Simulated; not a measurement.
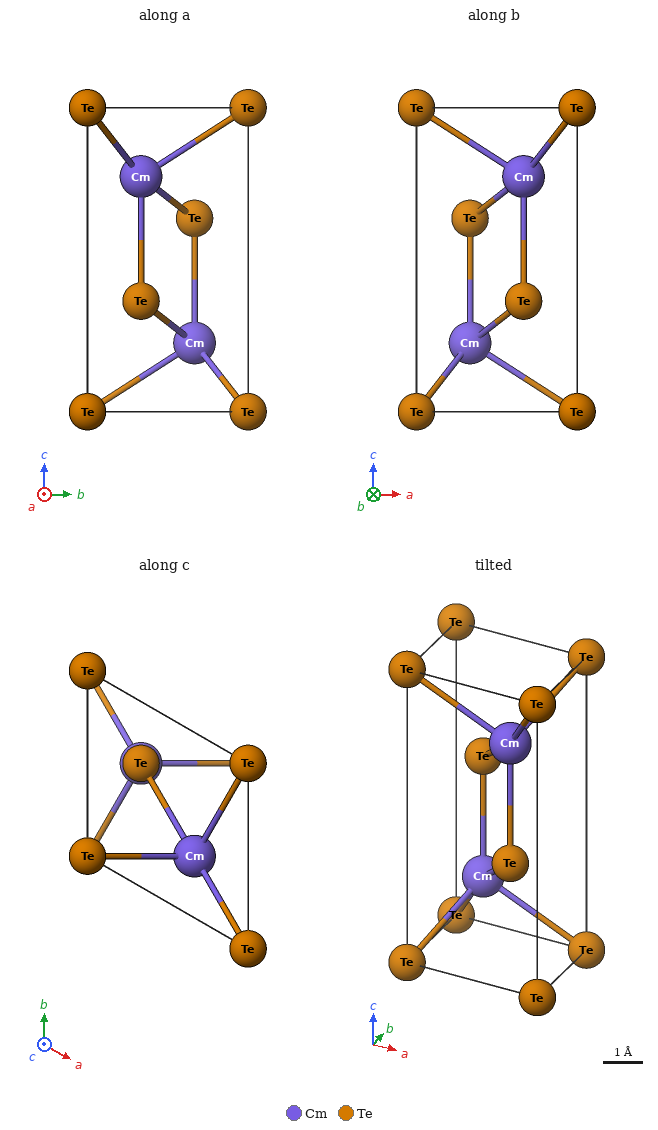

Drawn in the ball-and-stick manner and seen along the a axis, along the b axis, along the c axis and slightly off an axis. Thin lines show the conventional unit cell, with boundary atoms drawn in all their periodic places.

Lattice parameters: a = 4.868 Å, b = 4.868 Å, c = 7.978 Å, α = 90.00°, β = 90.00°, γ = 120.00°. Put a along x and b in the xy plane.

Convert the drawing into a POSCAR file, with free fractional coordinates to two decimals.

Answer.
```
Cm Te
1.0
     4.868    0.000    0.000
    -2.434    4.215    0.000
     0.000    0.000    7.978
Cm Te
2 3
Direct
  0.3333 0.6667 0.23
  0.6667 0.3333 0.77
  0.00 0.00 0.00
  0.3333 0.6667 0.64
  0.6667 0.3333 0.36
```

Starting structure: a structure type filled with these elements by a generator (whether the compound takes this form wasn't checked). It was relaxed at fixed volume with DFT PBEsol, scalar-relativistic, plane waves, PAW.

Time and hardware: the PBEsol fixed-volume relaxation behind this (5 atoms in its input) took 40 s (wall time) on 4 threads of Arm Neoverse V1, with a peak memory of 0.89 GiB. The host was shared with other jobs. The program was a development build.
